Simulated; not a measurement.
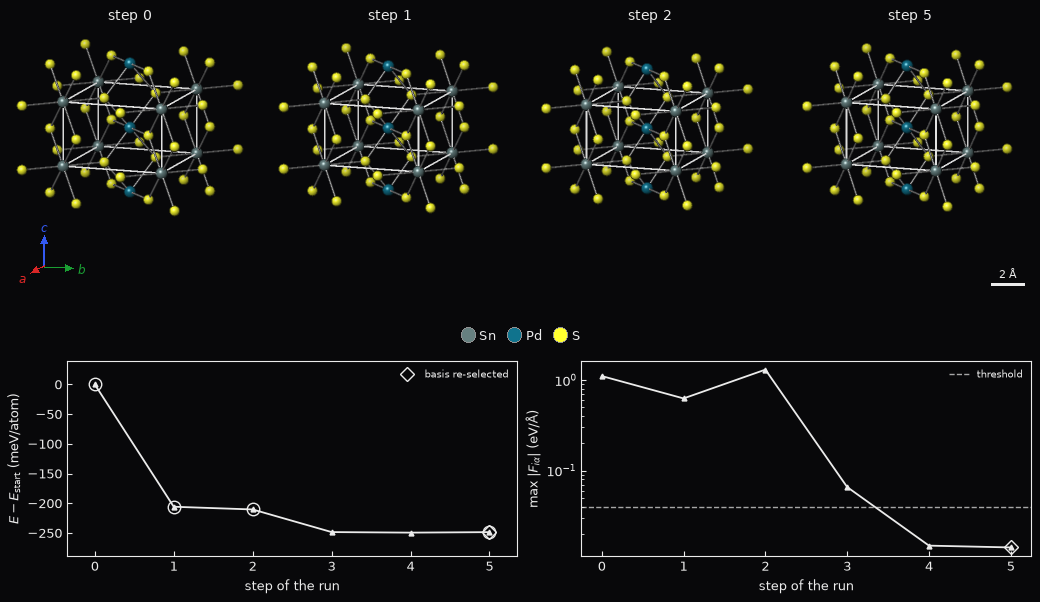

Frames of a relaxation of solid SnPdS4 (a generated structure, set up in Cmmm) (coarse preliminary run), marked on the history of the run. The picture is a ball-and-stick view of the cell of the calculation, seen slightly off an axis.

Theory: DFT PBE, scalar-relativistic, plane waves, PAW. Set-up: plane-wave cutoff 420 eV; k-point mesh 4 × 4 × 4; occupations gaussian; smearing width 0.1 eV; collinear spin; cell and atoms relaxed; force threshold 0.04 eV/Å; at most 70 steps.

### Describe the path.

Over 4 accepted moves (5 points after the start) the energy falls by 248 meV per atom. The largest force component goes from 1.1 to 0.014 eV/Å. The pressure goes from −9.73 to 0.08 GPa. At 1 point the geometry stayed and the basis and grid were re-selected for the new cell (energy shift of 0.8 meV per atom at most each time). The largest moves relative to the cell, 0.13 Å, are those of S atoms. Sn and Pd stay in place. The drawn cell changes as follows: a = b 6.372 → 5.796 Å (−9.0 %), c 3.995 → 3.846 Å (−3.7 %), γ 90.0° → 89.8°; the volume changes by −20.4 %. Among the contacts that change: S–S 3.465 → 2.883 Å, Pd–S 2.644 → 2.403 Å, S–Sn 2.735 → 2.539 Å, Pd–S 2.637 → 2.447 Å. Among the angles between lasting bonds that change: S–Pd–S 81.9° → 73.7°, Pd–S–Pd 98.1° → 106.3°, S–Pd–S 98.1° → 106.3°. The space group stays Cmmm (No. 65). The program noted that the starting moments weren't kept. Energy changes below include the shifts from bases selected anew. From step 0 to 1: S atoms move most (0.10 Å), volume −12.5 %, energy −206 meV per atom. From step 1 to 2: S atoms move most (0.10 Å), volume −12.7 %, energy −4.6 meV per atom. From step 2 to 5: S atoms move most (0.07 Å), volume +4.2 %, energy −38.1 meV per atom.

Limits of the set-up: the k-point mesh may be coarse for a cell with partly filled bands.

Time and hardware: the PBE cell relaxation behind this (6 atoms in its input) took 2 min of wall time on one thread of Intel Xeon Platinum 8259CL (Skylake/Cascade Lake), with a peak memory of 0.61 GiB. Launch command: `dft run input.yaml --threads 1 --pin off --max-ram 2560MiB --backend cpu --events-out ev --progress --plain --runs-dir out`. The host was shared, and the program was a development build.
